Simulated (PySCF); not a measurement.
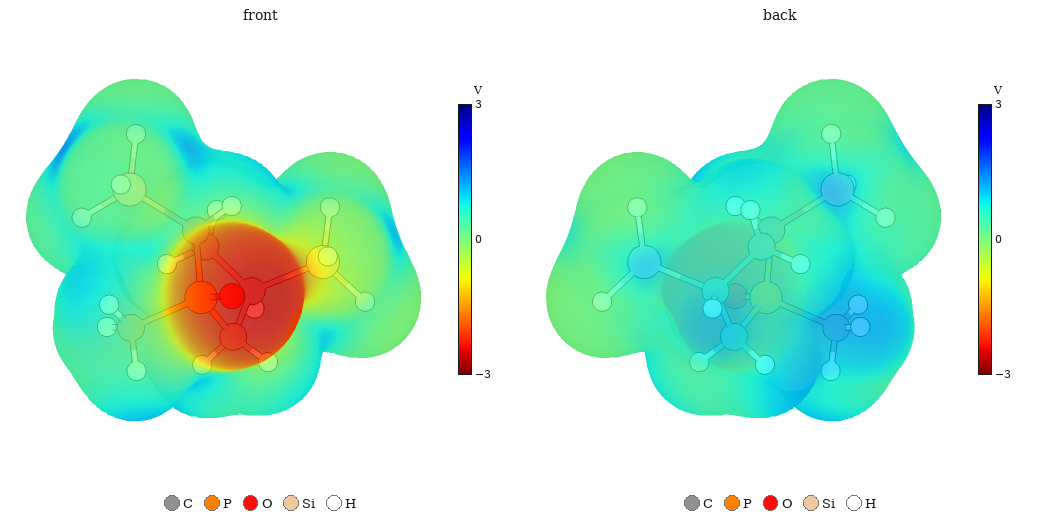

*C₅H₁₅OPSi₂. The molecular electrostatic potential painted on the density surface at 0.002 e/bohr³, seen from the front and from behind; red is negative and blue positive.*

Geometry: GFN2-xTB.

All numbers below come from PySCF, PBE0/pcSseg-1, SCF density, gas phase, non-relativistic.

```xyz
24

C    -2.4477   -0.8688    0.1585
P    -0.7588   -0.6043    0.8241
O    -0.7018   -0.7958    2.2800
C     0.3348   -1.6791   -0.2054
C     1.4055   -0.7223   -0.7271
Si    2.7778   -0.5082    0.5837
C     0.6846    0.5918   -1.0401
C    -0.0982    0.9921    0.2026
Si   -1.4063    2.3411   -0.0383
H    -2.5097   -0.6791   -0.9085
H    -2.7143   -1.9048    0.3673
H    -3.1330   -0.2177    0.6976
H     0.7413   -2.4878    0.4036
H    -0.2401   -2.1218   -1.0237
H     1.8422   -1.1201   -1.6508
H     3.5123    0.7202    0.2640
H     2.2398   -0.4424    1.9366
H     3.6566   -1.6745    0.4641
H    -0.0066    0.4376   -1.8763
H     1.3891    1.3724   -1.3352
H     0.5960    1.3206    0.9839
H    -0.7005    3.5919   -0.3245
H    -2.2266    2.4765    1.1630
H    -2.2481    2.0024   -1.1914
```

Which sites attract a positive test charge, and which a negative one?

A positive charge is drawn to the negative regions and a negative charge to the positive ones. The most negative region (about −2.4 V) lies over O3, the most positive (about +1.2 V) over C4, Si9, H10 and H19. O3 is a likely acceptor of a hydrogen bond.

What dipole moment does the calculation give?

Its dipole moment is 4.03 D.

Cost: the PBE0/pcSseg-1 NMR shielding run behind this (24 atoms in its input) needed 4.6 min of wall time on one thread (processor not recorded).
